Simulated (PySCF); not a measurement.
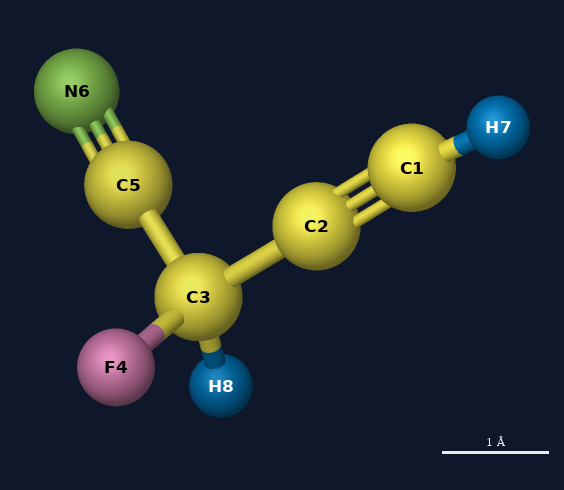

The atoms are numbered. Geometry: a distorted geometry made from a computed GFN2-xTB structure, not a minimum.

Q: How are the neighbours of atom 5 arranged?

A: C5 has 2 neighbours (C3 at 1.43, N6 at 1.14 Å); the arrangement is linear.

Q: How are the neighbours of atom 3 arranged?

A: C3 has 4 neighbours (C2 at 1.48, F4 at 1.45, C5 at 1.43, H8 at 1.08 Å); the arrangement is tetrahedral.

Q: How are the neighbours of atom 1 arranged?

A: C1 has 2 neighbours (C2 at 1.18, H7 at 1.04 Å); the arrangement is linear.

Q: What is the geometry at C2?

A: C2 has 2 neighbours (C1 at 1.18, C3 at 1.48 Å); the arrangement is linear.

The PBE0/pcSseg-1 NMR shielding run behind this (8 atoms in its input) took 6 s of wall time on one thread (processor not recorded).
